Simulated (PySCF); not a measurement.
# NMR shielding calculation, with input and output: C₂H₆O₂

The run: NMR shielding calculation of C₂H₆O₂, SMILES OCCO. Method and program: GIAO PBE0/pcSseg-1 NMR shielding, non-relativistic, IEF-PCM acetone (PySCF 2.14.0).

The geometry comes from this level: PBE0-D3(BJ)/def2-SVP. Figures and captions count atoms from 1; the log counts them from 0 in places.

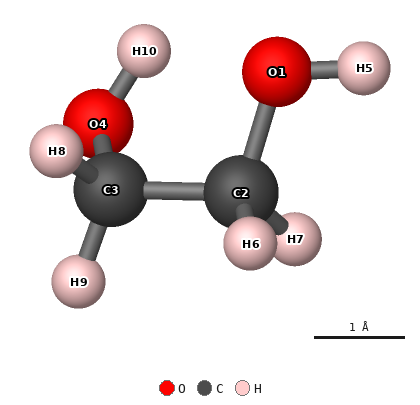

**Figure 1.** The structure as given in the input (ball-and-stick view, seen at a tilt; atoms are numbered from 1 in the order of the input).

Input
```
{"job": {"xc": "PBE0", "basis": "pcSseg-1", "solvent": "acetone", "kind": "nmr", "pop": false}, "charge": 0, "multiplicity": 1}
O     -1.130035    -0.742076     0.591789
C     -0.609497     0.175445    -0.343139
C      0.875695    -0.099917    -0.424016
O      1.114539    -1.427852    -0.783948
H     -2.085764    -0.778372     0.498971
H     -0.789692     1.225824    -0.040184
H     -1.057394     0.025164    -1.344083
H      1.335250     0.152089     0.554409
H      1.337332     0.553828    -1.181100
H      0.530498    -1.949976    -0.217378
```

The first line tells a small driver script what to run in PySCF; the rest is the geometry in Å.

Machine: 1 CPU thread, shared host.

Launched with:
```bash
OMP_NUM_THREADS=1 python <driver script> task.json out
```

What the program printed
```
coarse grid: 8064 points
cycle   1  E = -229.8380246022  dE =  4.224e-01  |g| = 7.689e-01  |ddm| = 2.538e+00
cycle   2  E = -229.7546080560  dE =  8.342e-02  |g| = 1.043e+00  |ddm| = 1.121e+00
cycle   3  E = -229.9396157865  dE = -1.850e-01  |g| = 5.463e-02  |ddm| = 6.977e-01
cycle   4  E = -229.9401289174  dE = -5.131e-04  |g| = 2.095e-02  |ddm| = 4.380e-02
cycle   5  E = -229.9402295095  dE = -1.006e-04  |g| = 4.953e-03  |ddm| = 1.801e-02
cycle   6  E = -229.9402347066  dE = -5.197e-06  |g| = 3.842e-04  |ddm| = 3.481e-03
final grid: 77064 points
cycle   7  E = -229.9839656387  dE = -1.945e-05  |g| = 9.791e-03  |ddm| = 1.507e-02
cycle   8  E = -229.9839506366  dE =  1.500e-05  |g| = 1.347e-02  |ddm| = 1.253e-02
cycle   9  E = -229.9839832837  dE = -3.265e-05  |g| = 6.283e-04  |ddm| = 7.314e-03
cycle  10  E = -229.9839833629  dE = -7.915e-08  |g| = 1.227e-04  |ddm| = 5.227e-04
cycle  11  E = -229.9839833663  dE = -3.392e-09  |g| = 1.190e-05  |ddm| = 9.889e-05
cycle  12  E = -229.9839833663  dE = -2.456e-11  |g| = 6.210e-06  |ddm| = 1.301e-05
```

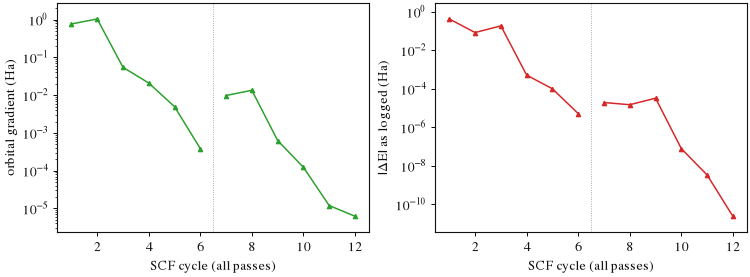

**Figure 2.** Convergence of the self-consistent field: orbital gradient and size of the energy change against the SCF cycle. The dotted line marks the change from a coarse to the final integration grid. The first 6 cycles use a coarse grid, the final grid takes over at cycle 7, and the field converges after 12 cycles in all.

```
converged SCF energy = -229.9839833663

GIAO shielding tensors (ppm)
atom      isotropic    diamagn.    paramagn.     s11        s22        s33       span
  0 O      324.439     389.691     -65.252    270.911    318.220    384.188    113.277
  1 C      118.191     244.119    -125.928     98.972    110.036    145.564     46.593
  2 C      121.070     244.488    -123.418    101.481    108.828    152.901     51.420
  3 O      320.971     390.124     -69.152    288.580    332.091    342.243     53.662
  4 H       30.010      30.670      -0.660     20.213     25.433     44.385     24.172
  5 H       27.471      29.365      -1.895     23.121     26.545     32.746      9.624
  6 H       27.392      29.244      -1.852     23.116     26.053     33.006      9.890
  7 H       27.381      29.289      -1.908     22.775     26.174     33.195     10.420
  8 H       27.755      28.522      -0.767     23.919     26.700     32.645      8.726
  9 H       29.055      31.683      -2.628     18.009     28.621     40.536     22.527
```

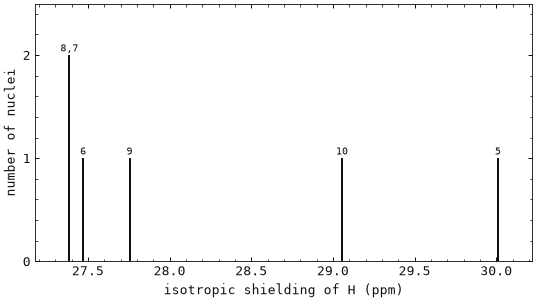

**Figure 3.** Isotropic shieldings of the hydrogen nuclei in this fixed geometry, labelled by atom number; shielding grows to the right, so chemical shift grows to the left. The least shielded is H8 (27.4 ppm), the most shielded H5 (30.0 ppm).

Results in brief

| quantity | value |
| --- | --- |
| outcome | converged |
| total energy | −229.983983 hartree |
| HOMO | −7.74 eV |
| LUMO | 1.60 eV |
| dipole moment | 3.19 D |
| isotropic shielding, O | 321.0 to 324.4 ppm |
| isotropic shielding, C | 118.2 to 121.1 ppm |
| isotropic shielding, H | 27.4 to 30.0 ppm |
| wall time | 5.9 s |
| peak memory | 0.5 GiB |

Hardware: one thread of Intel Xeon Platinum 8259CL. The machine was shared with other jobs.
